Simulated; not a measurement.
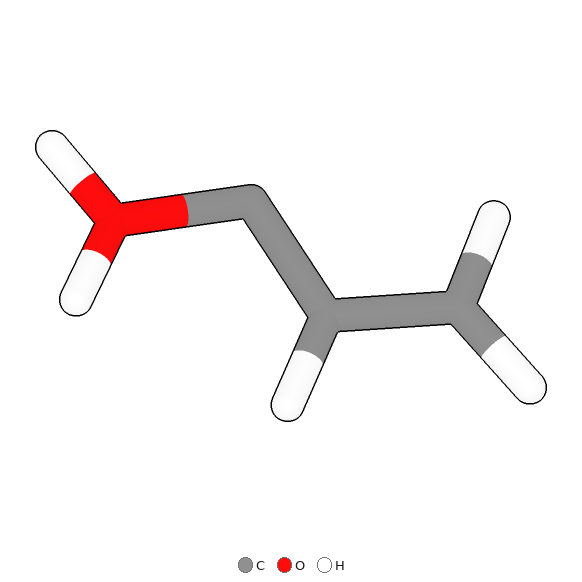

The species has charge +1 and is a spin singlet. The geometry was computed by an optimisation with PBE0-D4/def2-TZVP. No frequency run is at hand to confirm it as a minimum. Level of theory: RKS B3LYP-D4/def2-TZVPP.

Computed properties:

The species is C3H5O(+).
- dispersion correction: −16.3 kJ/mol

The B3LYP-D4/def2-TZVPP run behind this (9 atoms in its input) needed 2.4 s of wall time on 2 threads of Arm Neoverse V2. The host was shared with other jobs. The program was a development build.
